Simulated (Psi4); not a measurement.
# LiH (SMILES [LiH]) at CCSD(T)/aug-cc-pVDZ (ints tolerance 1e-06, sweep point 3)

Aim: the vertical electron affinity of LiH at CCSD(T)/aug-cc-pVDZ (ints tolerance 1e-06, sweep point 3), from 2 runs. 

Program for the calculation: Psi4 1.11.

4 further runs of the same task are left out: 4 set aside as unsound or not needed.

### 1 The molecule

The species is LiH (2 atoms), meant as a singlet with charge 0. As SMILES, `[LiH]`. Geometry: the measured bond length.

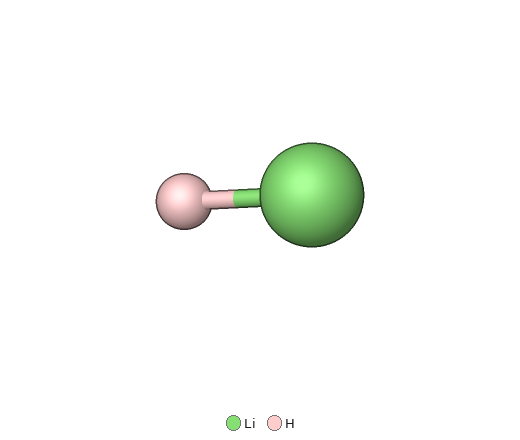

Viewed from a chosen angle; lithium green, hydrogen pink.

### 2 The energy at CCSD(T)/aug-cc-pVDZ (ints tolerance 1e-06, sweep point 3)

File hli.py:

```python
import psi4

psi4.set_memory('1600 MB')
psi4.set_num_threads(1)
psi4.set_output_file('run.log', False)

geom = psi4.geometry("""
0 1
Li     0.000000     0.000000     0.000000
H      0.000000     0.000000     1.595700
units angstrom
symmetry c1
""")

psi4.set_options({
    'basis': 'aug-cc-pVDZ',
    'reference': 'rhf',
    'puream': True,
    'scf_type': 'direct',
    'num_frozen_docc': 0,
    'ints_tolerance': 1e-06,
    'maxiter': 60,
})

result, w = psi4.energy('ccsd(t)', molecule=geom, return_wfn=True)
print('E =', round(result, 9))
for k, v in sorted(psi4.core.scalar_variables().items()):
    print(f'{k:45s} {v:18.10f}')
```

Command:

```console
$ python hli.py
```

run.log:

```text
[...]
  Running in c1 symmetry.
[...]
  Nuclear repulsion =    0.994881012727956
[...]
  Multiplicity = 1
[...]
  Nalpha       = 2
  Nbeta        = 2
[...]
    Number of basis functions: 32
[...]
   @DF-RHF iter   1:    -7.97032227292654   -2.65938e-01   3.24968e-03 DIIS/ADIIS
[...]
   @RHF iter  12:    -7.98414425815275   -5.38236e-13   1.66009e-09 DIIS
[...]
    Orbital Energies [Eh]
    ---------------------
    Doubly Occupied:
       1A     -2.453746     2A     -0.301239
    Virtual:
       3A     -0.007660     4A      0.012380     5A      0.012380
       6A      0.019342     7A      0.031284     8A      0.051439
       9A      0.051439    10A      0.080976    11A      0.143450
      12A      0.178579    13A      0.186980    14A      0.186980
      15A      0.193243    16A      0.193243    17A      0.198278
      18A      0.198278    19A      0.237577    20A      0.431777
      21A      0.528127    22A      0.528127    23A      0.536663
      24A      0.536663    25A      0.546586    26A      0.546586
[...]
  @RHF Final Energy:    -7.98414425815275
   => Energetics <=
    Nuclear Repulsion Energy =              0.9948810127279565
    One-Electron Energy =                 -12.4480798349471300
    Two-Electron Energy =                   3.4690545640664201
    Total Energy =                         -7.9841442581527531
[...]
 Multipole Moments:
 ------------------------------------------------------------------------------------
     Multipole            Electronic (a.u.)      Nuclear  (a.u.)        Total (a.u.)
 ------------------------------------------------------------------------------------
 L = 1.  Multiply by 2.5417464519 to convert [e a0] to [Debye]
 Dipole X            :          0.0000000            0.0000000            0.0000000
 Dipole Y            :          0.0000000            0.0000000            0.0000000
 Dipole Z            :         -3.8716782            1.5004326           -2.3712457
 Magnitude           :                                                    2.3712457
[...]
      * MP2 total energy                      =   -8.011699321084707
[...]
      * CCSD total energy                     =   -8.021183228344512
[...]
      * CCSD(T) total energy                  =   -8.021204683361141
```

On the terminal:

```text
E = -8.021204683
(T) CORRECTION ENERGY                              -0.0000214550
CC D1 DIAGNOSTIC                                    0.0174839877
CC D2 DIAGNOSTIC                                    0.1740405736
CC NEW D1 DIAGNOSTIC                                0.0174839877
CC T1 DIAGNOSTIC                                    0.0087835453
CCSD CORRELATION ENERGY                            -0.0370389706
CCSD DOUBLES ENERGY                                -0.0370389706
CCSD ITERATIONS                                    13.0000000000
CCSD OPPOSITE-SPIN CORRELATION ENERGY              -0.0369287000
CCSD SAME-SPIN CORRELATION ENERGY                  -0.0001102705
CCSD SINGLES ENERGY                                 0.0000000000
CCSD TOTAL ENERGY                                  -8.0211832283
CCSD(T) CORRELATION ENERGY                         -0.0370604256
CCSD(T) TOTAL ENERGY                               -8.0212046834
CURRENT CORRELATION ENERGY                         -0.0370604256
CURRENT ENERGY                                     -8.0212046834
CURRENT REFERENCE ENERGY                           -7.9841442582
DD SOLVATION ENERGY                                 0.0000000000
HF KINETIC ENERGY                                   7.9517637171
HF POTENTIAL ENERGY                               -15.9359079752
HF TOTAL ENERGY                                    -7.9841442582
HF VIRIAL RATIO                                     2.0040721206
MP2 CORRELATION ENERGY                             -0.0275550633
MP2 DOUBLES ENERGY                                 -0.0275550633
MP2 OPPOSITE-SPIN CORRELATION ENERGY               -0.0274527663
MP2 SAME-SPIN CORRELATION ENERGY                   -0.0001022970
MP2 SINGLES ENERGY                                 -0.0000000000
MP2 TOTAL ENERGY                                   -8.0116993211
NUCLEAR REPULSION ENERGY                            0.9948810127
ONE-ELECTRON ENERGY                               -12.4480798349
PCM POLARIZATION ENERGY                             0.0000000000
PE ENERGY                                           0.0000000000
SCF ITERATION ENERGY                               -7.9841442582
SCF ITERATIONS                                     12.0000000000
SCF TOTAL ENERGY                                   -7.9841442582
TWO-ELECTRON ENERGY                                 3.4690545641
```

Run time: 2.2 s. Hardware: 1 thread of Intel Xeon 6975P-C (Granite Rapids), shared host; peak memory 0.21 GiB.

### 3 The doublet anion

File job.py:

```python
import psi4

psi4.set_memory('1600 MB')
psi4.set_num_threads(1)
psi4.set_output_file('output.dat', False)

geom = psi4.geometry("""
-1 2
Li     0.000000     0.000000     0.000000
H      0.000000     0.000000     1.595700
units angstrom
symmetry c1
""")

options = {'basis': 'aug-cc-pVDZ', 'reference': 'uhf', 'puream': True, 'scf_type': 'direct', 'num_frozen_docc': 0, 'ints_tolerance': 1e-06, 'maxiter': 150}
psi4.set_options(options)

E = psi4.energy("ccsd(t)")
print('E =', round(E, 9))
for k, v in sorted(psi4.core.scalar_variables().items()):
    print(f'{k:45s} {v:18.10f}')
```

Command:

```console
$ python job.py
```

output.dat:

```text
[...]
  Running in c1 symmetry.
[...]
  Nuclear repulsion =    0.994881012727956
[...]
  Multiplicity = 2
[...]
  Nalpha       = 3
  Nbeta        = 2
[...]
    Number of basis functions: 32
[...]
   @DF-UHF iter   1:    -7.96575389325105   -2.61370e-01   3.59285e-03 ADIIS/DIIS
[...]
   @UHF iter  20:    -7.99318916608293   -9.89075e-12   7.55129e-09 DIIS
[...]
   @S^2 Observed:                7.503409954E-01
[...]
    Orbital Energies [Eh]
    ---------------------
    Alpha Occupied:
       1A     -2.289169     2A     -0.179971     3A     -0.010545
    Alpha Virtual:
       4A      0.077852     5A      0.077852     6A      0.083996
       7A      0.116025     8A      0.159412     9A      0.159412
      10A      0.188043    11A      0.234956    12A      0.313422
      13A      0.319144    14A      0.319144    15A      0.319929
      16A      0.319929    17A      0.331778    18A      0.331778
      19A      0.373995    20A      0.568856    21A      0.654370
      22A      0.654370    23A      0.678213    24A      0.681033
      25A      0.681033    26A      0.689494    27A      0.689494
[...]
  @UHF Final Energy:    -7.99318916608293
   => Energetics <=
    Nuclear Repulsion Energy =              0.9948810127279565
    One-Electron Energy =                 -13.0376448605717030
    Two-Electron Energy =                   4.0495746817608191
    Total Energy =                         -7.9931891660829271
  UHF NO Occupations:
  HONO-2 :    1  A 1.9999999
  HONO-1 :    2  A 1.9998296
[...]
 Multipole Moments:
 ------------------------------------------------------------------------------------
     Multipole            Electronic (a.u.)      Nuclear  (a.u.)        Total (a.u.)
 ------------------------------------------------------------------------------------
 L = 1.  Multiply by 2.5417464519 to convert [e a0] to [Debye]
 Dipole X            :          0.0000000            0.0000000            0.0000000
 Dipole Y            :         -0.0000000            0.0000000           -0.0000000
 Dipole Z            :          0.6360608            1.5004326            2.1364933
 Magnitude           :                                                    2.1364933
[...]
      * MP2 total energy                      =   -8.021932270363706
[...]
      * CCSD total energy                     =   -8.031944526341702
[...]
      * CCSD(T) total energy                     =   -8.032194367517679
```

Wall time 2.8 s (1 thread of Intel Xeon 6975P-C (Granite Rapids), shared host); peak memory 0.21 GiB.

### 4 What came out

At CCSD(T)/aug-cc-pVDZ (ints tolerance 1e-06, sweep point 3):

```
                                                                 quantity        value
                                                singlet LiH: total energy  -8.02120 Eh
                         singlet LiH: HOMO energy (Hartree–Fock orbitals)     -8.20 eV
                         singlet LiH: LUMO energy (Hartree–Fock orbitals)     -0.21 eV
                       singlet LiH: HOMO–LUMO gap (Hartree–Fock orbitals)      7.99 eV
                                          singlet LiH: correlation energy    -37.1 mEh
                                              singlet LiH: (T) correction    -0.02 mEh
                                               singlet LiH: T1 diagnostic        0.009
                                              doublet anion: total energy  -8.03219 Eh
doublet anion: HOMO energy (Hartree–Fock orbitals) (highest over α and β)     -0.29 eV
 doublet anion: LUMO energy (Hartree–Fock orbitals) (lowest over α and β)      2.12 eV
                                        doublet anion: correlation energy    -39.0 mEh
                                            doublet anion: (T) correction    -0.25 mEh
                         doublet anion: ⟨S²⟩ of the reference determinant        0.750
                                             doublet anion: T1 diagnostic        0.019
                        vertical electron affinity (to the doublet anion)     0.299 eV
```

In words: At fixed nuclei the extra electron is bound by 0.30 eV (28.9 kJ/mol). The triples (singlet LiH) make up 0.1 % of the correlation energy. The triples (doublet anion) make up 0.6 % of the correlation energy.
